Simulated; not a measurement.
# Molecular dynamics of AlH2O2F (part 1 of 3)

AlH2O2F, computed with RKS PBE0-D4/def2-SVP.

It belongs to a series of runs on one base structure; here: dynamics from the last frame of an earlier run. Figures and captions count atoms from 1; the log counts them from 0 in places.

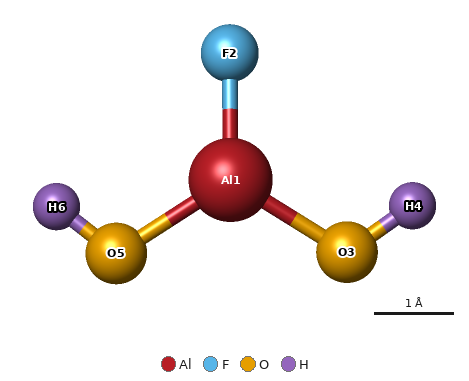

The starting structure (ball-and-stick view, seen on its broad side; atoms are numbered from 1 in the order of the input). Sticks mark near contacts.

## Input
```yaml
crystal:
  periodic: [false, false, false]
  atoms:
    - { symbol: Al, position_ang: [-0.030333, -0.37684, -0.107156] }
    - { symbol: F, position_ang: [0.071685, -0.086875, 1.502907] }
    - { symbol: O, position_ang: [1.387992, -0.335406, -1.120188] }
    - { symbol: H, position_ang: [2.259031, -0.287867, -0.5855] }
    - { symbol: O, position_ang: [-1.539606, -0.286365, -0.945107] }
    - { symbol: H, position_ang: [-2.257664, -0.197639, -0.300658] }
basis:
  gaussian: { orbitals: def2-SVP }
hamiltonian:
  xc: pbe0
  dispersion: d4
md:
  timestep: 1.0
  n_steps: 150
  ensemble: nvt_langevin
  temperature: 700.0
  initial_velocities: maxwell_boltzmann
  seed: 168170
  friction: 0.02
```

Launched with:
```bash
dft run input.yaml --threads 1 --pin off --max-ram 2048MiB --backend cpu --events-out ev --progress --plain --runs-dir out
```

## What the program printed
```
Engine: dft, aarch64-unknown-linux-gnu
Functional definition: PBE0
  parameter a = 0.25
  parameter kappa = 0.804
  parameter beta = 0.06672455060314922
  exchange = (1 - a)*pbe_x(kappa = kappa, mu = beta*pi^2/3) + a*exact_x
  correlation = pbe_c(beta = beta)
687 factors; integrals over basis functions are off by at most 3.5e-4 eV
mean field evaluation 1: about -13417.7724 eV, gradient 7.5e1 eV
mean field evaluation 2: about -13399.3681 eV, gradient 1.2e2 eV
mean field evaluation 4: about -13427.3807 eV, gradient 6.0e0 eV
mean field evaluation 8: about -13427.4499 eV, gradient 1.0e-1 eV
mean field -13427.44991120 eV, -493.4496827841 hartree, gradient 2.1e-5 eV, S^2 0.000000; 0 other end points of the search recorded, 0 dependent functions left out
the calculation of the forces begins
reference -13427.44993797 eV, -493.4496837681 hartree; 20, 20 occupied and 50, 50 virtual orbitals, 687 factors
md step     0: t =     0.00 fs  T =   583.3 K  F+E_penalty+E_count = -13427.51924212 eV  E_kin = 0.452410 eV  (23 SCF iters)
these checks for a lower state are left out or cut short: starts, cluster_reference, orbital_swaps, neighbouring_geometries, increment
687 factors; integrals over basis functions are off by at most 3.4e-4 eV
mean field evaluation 16: about -13427.3889 eV, gradient 2.0e-2 eV
mean field -13427.40442322 eV, -493.4480111316 hartree, gradient 8.6e-6 eV, S^2 0.000000; 0 other end points of the search recorded, 0 dependent functions left out
the calculation of the forces begins
reference -13427.40445001 eV, -493.4480121161 hartree; 20, 20 occupied and 50, 50 virtual orbitals, 687 factors
md step     1: t =     1.00 fs  T =   573.5 K  F+E_penalty+E_count = -13427.47390892 eV  E_kin = 0.444779 eV  (28 SCF iters, 3 dispersion substeps)
[... from here on the SCF iterations and repeated set-up lines of each step are left out, up to the last step ...]
md step     2: t =     2.00 fs  T =   470.4 K  F+E_penalty+E_count = -13427.47670691 eV  E_kin = 0.364793 eV  (28 SCF iters, 3 dispersion substeps)
md step     3: t =     3.00 fs  T =   516.9 K  F+E_penalty+E_count = -13427.50695245 eV  E_kin = 0.400873 eV  (28 SCF iters, 3 dispersion substeps)
md step     4: t =     4.00 fs  T =   388.7 K  F+E_penalty+E_count = -13427.47471561 eV  E_kin = 0.301453 eV  (27 SCF iters, 3 dispersion substeps)
md step     5: t =     5.00 fs  T =   287.4 K  F+E_penalty+E_count = -13427.42533172 eV  E_kin = 0.222925 eV  (27 SCF iters, 3 dispersion substeps)
md step     6: t =     6.00 fs  T =   298.6 K  F+E_penalty+E_count = -13427.45587983 eV  E_kin = 0.231620 eV  (27 SCF iters, 3 dispersion substeps)
md step     7: t =     7.00 fs  T =   348.2 K  F+E_penalty+E_count = -13427.50945390 eV  E_kin = 0.270058 eV  (27 SCF iters, 3 dispersion substeps)
md step     8: t =     8.00 fs  T =   348.3 K  F+E_penalty+E_count = -13427.50238435 eV  E_kin = 0.270130 eV  (29 SCF iters, 3 dispersion substeps)
md step     9: t =     9.00 fs  T =   312.9 K  F+E_penalty+E_count = -13427.46856042 eV  E_kin = 0.242676 eV  (29 SCF iters, 3 dispersion substeps)
md step    10: t =    10.00 fs  T =   343.5 K  F+E_penalty+E_count = -13427.49841576 eV  E_kin = 0.266403 eV  (27 SCF iters, 3 dispersion substeps)
md step    11: t =    11.00 fs  T =   458.1 K  F+E_penalty+E_count = -13427.56175089 eV  E_kin = 0.355257 eV  (28 SCF iters, 3 dispersion substeps)
md step    12: t =    12.00 fs  T =   542.5 K  F+E_penalty+E_count = -13427.57028395 eV  E_kin = 0.420730 eV  (28 SCF iters, 3 dispersion substeps)
md step    13: t =    13.00 fs  T =   573.5 K  F+E_penalty+E_count = -13427.55854747 eV  E_kin = 0.444799 eV  (27 SCF iters, 3 dispersion substeps)
md step    14: t =    14.00 fs  T =   579.3 K  F+E_penalty+E_count = -13427.61226227 eV  E_kin = 0.449291 eV  (28 SCF iters, 3 dispersion substeps)
md step    15: t =    15.00 fs  T =   609.3 K  F+E_penalty+E_count = -13427.65336139 eV  E_kin = 0.472554 eV  (26 SCF iters, 3 dispersion substeps)
md step    16: t =    16.00 fs  T =   485.5 K  F+E_penalty+E_count = -13427.65455691 eV  E_kin = 0.376510 eV  (24 SCF iters, 3 dispersion substeps)
md step    17: t =    17.00 fs  T =   373.1 K  F+E_penalty+E_count = -13427.63387124 eV  E_kin = 0.289347 eV  (26 SCF iters, 3 dispersion substeps)
md step    18: t =    18.00 fs  T =   405.8 K  F+E_penalty+E_count = -13427.64792293 eV  E_kin = 0.314710 eV  (27 SCF iters, 3 dispersion substeps)
md step    19: t =    19.00 fs  T =   557.1 K  F+E_penalty+E_count = -13427.69124606 eV  E_kin = 0.432037 eV  (27 SCF iters, 3 dispersion substeps)
md step    20: t =    20.00 fs  T =   534.5 K  F+E_penalty+E_count = -13427.68387120 eV  E_kin = 0.414563 eV  (27 SCF iters, 3 dispersion substeps)
md step    21: t =    21.00 fs  T =   504.8 K  F+E_penalty+E_count = -13427.62235013 eV  E_kin = 0.391509 eV  (28 SCF iters, 3 dispersion substeps)
md step    22: t =    22.00 fs  T =   506.5 K  F+E_penalty+E_count = -13427.65129125 eV  E_kin = 0.392783 eV  (26 SCF iters, 3 dispersion substeps)
md step    23: t =    23.00 fs  T =   546.5 K  F+E_penalty+E_count = -13427.67024776 eV  E_kin = 0.423846 eV  (27 SCF iters, 3 dispersion substeps)
md step    24: t =    24.00 fs  T =   465.5 K  F+E_penalty+E_count = -13427.60056996 eV  E_kin = 0.361034 eV  (26 SCF iters, 3 dispersion substeps)
md step    25: t =    25.00 fs  T =   414.9 K  F+E_penalty+E_count = -13427.54921000 eV  E_kin = 0.321745 eV  (27 SCF iters, 3 dispersion substeps)
md step    26: t =    26.00 fs  T =   378.5 K  F+E_penalty+E_count = -13427.57431970 eV  E_kin = 0.293556 eV  (27 SCF iters, 3 dispersion substeps)
md step    27: t =    27.00 fs  T =   486.3 K  F+E_penalty+E_count = -13427.63465731 eV  E_kin = 0.377168 eV  (28 SCF iters, 3 dispersion substeps)
md step    28: t =    28.00 fs  T =   485.2 K  F+E_penalty+E_count = -13427.63870396 eV  E_kin = 0.376291 eV  (27 SCF iters, 3 dispersion substeps)
md step    29: t =    29.00 fs  T =   399.6 K  F+E_penalty+E_count = -13427.56845444 eV  E_kin = 0.309888 eV  (27 SCF iters, 3 dispersion substeps)
md step    30: t =    30.00 fs  T =   432.2 K  F+E_penalty+E_count = -13427.57120151 eV  E_kin = 0.335189 eV  (26 SCF iters, 3 dispersion substeps)
md step    31: t =    31.00 fs  T =   546.6 K  F+E_penalty+E_count = -13427.60374493 eV  E_kin = 0.423892 eV  (28 SCF iters, 3 dispersion substeps)
md step    32: t =    32.00 fs  T =   509.7 K  F+E_penalty+E_count = -13427.53031885 eV  E_kin = 0.395335 eV  (27 SCF iters, 3 dispersion substeps)
md step    33: t =    33.00 fs  T =   385.8 K  F+E_penalty+E_count = -13427.44940100 eV  E_kin = 0.299187 eV  (27 SCF iters, 3 dispersion substeps)
md step    34: t =    34.00 fs  T =   478.2 K  F+E_penalty+E_count = -13427.47925877 eV  E_kin = 0.370911 eV  (25 SCF iters, 3 dispersion substeps)
md step    35: t =    35.00 fs  T =   494.1 K  F+E_penalty+E_count = -13427.53821048 eV  E_kin = 0.383188 eV  (27 SCF iters, 3 dispersion substeps)
md step    36: t =    36.00 fs  T =   440.2 K  F+E_penalty+E_count = -13427.50583495 eV  E_kin = 0.341438 eV  (28 SCF iters, 3 dispersion substeps)
md step    37: t =    37.00 fs  T =   439.6 K  F+E_penalty+E_count = -13427.44500971 eV  E_kin = 0.340901 eV  (28 SCF iters, 3 dispersion substeps)
md step    38: t =    38.00 fs  T =   354.5 K  F+E_penalty+E_count = -13427.46155505 eV  E_kin = 0.274932 eV  (27 SCF iters, 3 dispersion substeps)
md step    39: t =    39.00 fs  T =   329.0 K  F+E_penalty+E_count = -13427.45590812 eV  E_kin = 0.255162 eV  (28 SCF iters, 3 dispersion substeps)
md step    40: t =    40.00 fs  T =   333.4 K  F+E_penalty+E_count = -13427.40567601 eV  E_kin = 0.258601 eV  (27 SCF iters, 3 dispersion substeps)
md step    41: t =    41.00 fs  T =   361.5 K  F+E_penalty+E_count = -13427.36223801 eV  E_kin = 0.280377 eV  (28 SCF iters, 3 dispersion substeps)
md step    42: t =    42.00 fs  T =   356.8 K  F+E_penalty+E_count = -13427.35990940 eV  E_kin = 0.276709 eV  (28 SCF iters, 3 dispersion substeps)
md step    43: t =    43.00 fs  T =   387.3 K  F+E_penalty+E_count = -13427.38278569 eV  E_kin = 0.300345 eV  (27 SCF iters, 3 dispersion substeps)
md step    44: t =    44.00 fs  T =   393.2 K  F+E_penalty+E_count = -13427.35931135 eV  E_kin = 0.304972 eV  (28 SCF iters, 3 dispersion substeps)
md step    45: t =    45.00 fs  T =   334.2 K  F+E_penalty+E_count = -13427.32143816 eV  E_kin = 0.259187 eV  (28 SCF iters, 3 dispersion substeps)
md step    46: t =    46.00 fs  T =   370.0 K  F+E_penalty+E_count = -13427.33310620 eV  E_kin = 0.286926 eV  (27 SCF iters, 3 dispersion substeps)
md step    47: t =    47.00 fs  T =   427.0 K  F+E_penalty+E_count = -13427.32263736 eV  E_kin = 0.331195 eV  (28 SCF iters, 3 dispersion substeps)
md step    48: t =    48.00 fs  T =   357.8 K  F+E_penalty+E_count = -13427.27971922 eV  E_kin = 0.277502 eV  (28 SCF iters, 3 dispersion substeps)
md step    49: t =    49.00 fs  T =   361.6 K  F+E_penalty+E_count = -13427.27278196 eV  E_kin = 0.280426 eV  (28 SCF iters, 3 dispersion substeps)
md step    50: t =    50.00 fs  T =   428.0 K  F+E_penalty+E_count = -13427.30288821 eV  E_kin = 0.331919 eV  (28 SCF iters, 3 dispersion substeps)
md step    51: t =    51.00 fs  T =   451.9 K  F+E_penalty+E_count = -13427.29374182 eV  E_kin = 0.350475 eV  (28 SCF iters, 3 dispersion substeps)
md step    52: t =    52.00 fs  T =   419.3 K  F+E_penalty+E_count = -13427.25426979 eV  E_kin = 0.325165 eV  (27 SCF iters, 3 dispersion substeps)
md step    53: t =    53.00 fs  T =   417.0 K  F+E_penalty+E_count = -13427.26880414 eV  E_kin = 0.323426 eV  (24 SCF iters, 3 dispersion substeps)
md step    54: t =    54.00 fs  T =   394.1 K  F+E_penalty+E_count = -13427.28993378 eV  E_kin = 0.305664 eV  (27 SCF iters, 3 dispersion substeps)
md step    55: t =    55.00 fs  T =   365.6 K  F+E_penalty+E_count = -13427.27698270 eV  E_kin = 0.283564 eV  (29 SCF iters, 3 dispersion substeps)
md step    56: t =    56.00 fs  T =   393.4 K  F+E_penalty+E_count = -13427.25659103 eV  E_kin = 0.305120 eV  (29 SCF iters, 3 dispersion substeps)
md step    57: t =    57.00 fs  T =   444.3 K  F+E_penalty+E_count = -13427.26974555 eV  E_kin = 0.344598 eV  (27 SCF iters, 3 dispersion substeps)
md step    58: t =    58.00 fs  T =   548.7 K  F+E_penalty+E_count = -13427.29312056 eV  E_kin = 0.425539 eV  (27 SCF iters, 3 dispersion substeps)
md step    59: t =    59.00 fs  T =   525.1 K  F+E_penalty+E_count = -13427.27827946 eV  E_kin = 0.407211 eV  (29 SCF iters, 3 dispersion substeps)
md step    60: t =    60.00 fs  T =   450.4 K  F+E_penalty+E_count = -13427.23502651 eV  E_kin = 0.349314 eV  (28 SCF iters, 3 dispersion substeps)
md step    61: t =    61.00 fs  T =   417.8 K  F+E_penalty+E_count = -13427.23604205 eV  E_kin = 0.324057 eV  (28 SCF iters, 3 dispersion substeps)
md step    62: t =    62.00 fs  T =   470.3 K  F+E_penalty+E_count = -13427.27475965 eV  E_kin = 0.364765 eV  (29 SCF iters, 3 dispersion substeps)
md step    63: t =    63.00 fs  T =   588.3 K  F+E_penalty+E_count = -13427.26975344 eV  E_kin = 0.456254 eV  (28 SCF iters, 3 dispersion substeps)
md step    64: t =    64.00 fs  T =   539.0 K  F+E_penalty+E_count = -13427.22935386 eV  E_kin = 0.418023 eV  (29 SCF iters, 3 dispersion substeps)
md step    65: t =    65.00 fs  T =   516.2 K  F+E_penalty+E_count = -13427.24535168 eV  E_kin = 0.400377 eV  (28 SCF iters, 3 dispersion substeps)
md step    66: t =    66.00 fs  T =   585.6 K  F+E_penalty+E_count = -13427.31080415 eV  E_kin = 0.454180 eV  (29 SCF iters, 3 dispersion substeps)
md step    67: t =    67.00 fs  T =   549.9 K  F+E_penalty+E_count = -13427.32500704 eV  E_kin = 0.426445 eV  (28 SCF iters, 3 dispersion substeps)
md step    68: t =    68.00 fs  T =   458.6 K  F+E_penalty+E_count = -13427.26503255 eV  E_kin = 0.355651 eV  (26 SCF iters, 3 dispersion substeps)
md step    69: t =    69.00 fs  T =   471.3 K  F+E_penalty+E_count = -13427.30078453 eV  E_kin = 0.365516 eV  (28 SCF iters, 3 dispersion substeps)
md step    70: t =    70.00 fs  T =   611.2 K  F+E_penalty+E_count = -13427.39480640 eV  E_kin = 0.474014 eV  (29 SCF iters, 3 dispersion substeps)
md step    71: t =    71.00 fs  T =   664.1 K  F+E_penalty+E_count = -13427.36749935 eV  E_kin = 0.515014 eV  (24 SCF iters, 3 dispersion substeps)
md step    72: t =    72.00 fs  T =   537.6 K  F+E_penalty+E_count = -13427.30969002 eV  E_kin = 0.416962 eV  (29 SCF iters, 3 dispersion substeps)
md step    73: t =    73.00 fs  T =   545.3 K  F+E_penalty+E_count = -13427.34105117 eV  E_kin = 0.422934 eV  (29 SCF iters, 3 dispersion substeps)
md step    74: t =    74.00 fs  T =   722.4 K  F+E_penalty+E_count = -13427.43694530 eV  E_kin = 0.560276 eV  (27 SCF iters, 3 dispersion substeps)
md step    75: t =    75.00 fs  T =   619.2 K  F+E_penalty+E_count = -13427.42801025 eV  E_kin = 0.480213 eV  (28 SCF iters, 3 dispersion substeps)
md step    76: t =    76.00 fs  T =   519.7 K  F+E_penalty+E_count = -13427.29046562 eV  E_kin = 0.403024 eV  (27 SCF iters, 3 dispersion substeps)
md step    77: t =    77.00 fs  T =   507.9 K  F+E_penalty+E_count = -13427.30191629 eV  E_kin = 0.393888 eV  (27 SCF iters, 3 dispersion substeps)
md step    78: t =    78.00 fs  T =   622.4 K  F+E_penalty+E_count = -13427.42398303 eV  E_kin = 0.482741 eV  (28 SCF iters, 3 dispersion substeps)
md step    79: t =    79.00 fs  T =   572.1 K  F+E_penalty+E_count = -13427.37972160 eV  E_kin = 0.443712 eV  (28 SCF iters, 3 dispersion substeps)
md step    80: t =    80.00 fs  T =   380.5 K  F+E_penalty+E_count = -13427.26835105 eV  E_kin = 0.295078 eV  (28 SCF iters, 3 dispersion substeps)
md step    81: t =    81.00 fs  T =   451.6 K  F+E_penalty+E_count = -13427.25151164 eV  E_kin = 0.350244 eV  (28 SCF iters, 3 dispersion substeps)
md step    82: t =    82.00 fs  T =   599.8 K  F+E_penalty+E_count = -13427.35964778 eV  E_kin = 0.465191 eV  (28 SCF iters, 3 dispersion substeps)
md step    83: t =    83.00 fs  T =   745.7 K  F+E_penalty+E_count = -13427.41969379 eV  E_kin = 0.578321 eV  (28 SCF iters, 3 dispersion substeps)
md step    84: t =    84.00 fs  T =   534.7 K  F+E_penalty+E_count = -13427.28796232 eV  E_kin = 0.414711 eV  (29 SCF iters, 3 dispersion substeps)
md step    85: t =    85.00 fs  T =   529.2 K  F+E_penalty+E_count = -13427.29087959 eV  E_kin = 0.410407 eV  (27 SCF iters, 3 dispersion substeps)
md step    86: t =    86.00 fs  T =   756.5 K  F+E_penalty+E_count = -13427.48478154 eV  E_kin = 0.586738 eV  (27 SCF iters, 3 dispersion substeps)
md step    87: t =    87.00 fs  T =   689.4 K  F+E_penalty+E_count = -13427.51270921 eV  E_kin = 0.534693 eV  (27 SCF iters, 3 dispersion substeps)
md step    88: t =    88.00 fs  T =   601.6 K  F+E_penalty+E_count = -13427.43029198 eV  E_kin = 0.466614 eV  (27 SCF iters, 3 dispersion substeps)
md step    89: t =    89.00 fs  T =   564.7 K  F+E_penalty+E_count = -13427.42426415 eV  E_kin = 0.437934 eV  (25 SCF iters, 3 dispersion substeps)
md step    90: t =    90.00 fs  T =   776.3 K  F+E_penalty+E_count = -13427.54701279 eV  E_kin = 0.602057 eV  (28 SCF iters, 3 dispersion substeps)
md step    91: t =    91.00 fs  T =   933.9 K  F+E_penalty+E_count = -13427.64748489 eV  E_kin = 0.724259 eV  (29 SCF iters, 3 dispersion substeps)
md step    92: t =    92.00 fs  T =   836.3 K  F+E_penalty+E_count = -13427.58723437 eV  E_kin = 0.648575 eV  (27 SCF iters, 3 dispersion substeps)
```

The PBE0-D4/def2-SVP dynamics run behind this (6 atoms in its input) took 5 min (wall time) on one thread of Arm Neoverse V1, with a peak memory of 0.11 GiB. The host was shared with other jobs. The program was a development build.
